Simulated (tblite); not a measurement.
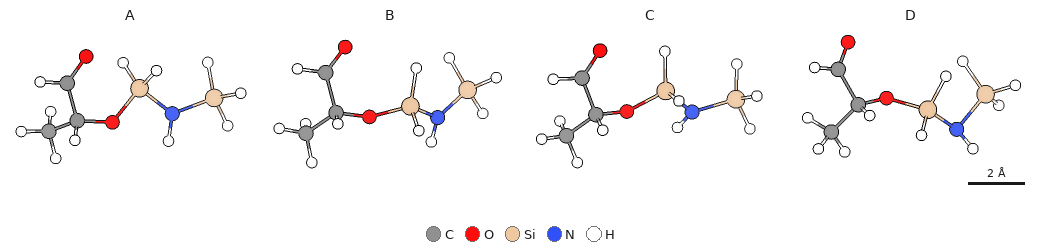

4 geometries from one relaxation of C$_{3}$H$_{11}$NO$_{2}$Si$_{2}$, in shuffled order. Style: ball-and-stick. Shown at a tilt.

Theory: tblite 0.8.0, GFN2-xTB geometry optimisation, gas phase. 

Order the frames from highest to lowest energy.

Answer. D, B, C, A. They are steps 0, 85, 180, 271, at +134.0 kJ/mol, +19.3 kJ/mol, +11.7 kJ/mol relative to the last. An H atom moves most after the best rigid fit: 2.48 Å. Largest moves by element: H 2.48 Å, O 1.38 Å, Si 0.93 Å, C 0.86 Å, N 0.59 Å. Among the contacts that change: O–Si 3.807 → 2.609 Å, O–Si 1.723 → 1.635 Å, N–Si 1.808 → 1.728 Å, N–Si 1.779 → 1.719 Å. Among the angles between lasting bonds that change: C–O–Si 109.3° → 128.4°, Si–N–Si 108.9° → 126.3°, Si–N–H 105.2° → 115.6°. Among other motions, groups turn about C–O by about 135°, O–Si by about 50°, C–C by about 30°. After 271 geometry steps the energy has fallen by 134.0 kJ/mol.

Time and hardware: the GFN2-xTB geometry optimisation behind this (19 atoms in its input) needed 3.8 s on one thread of Arm Neoverse N1, with a peak memory of 0.18 GiB. The host was shared with other jobs.
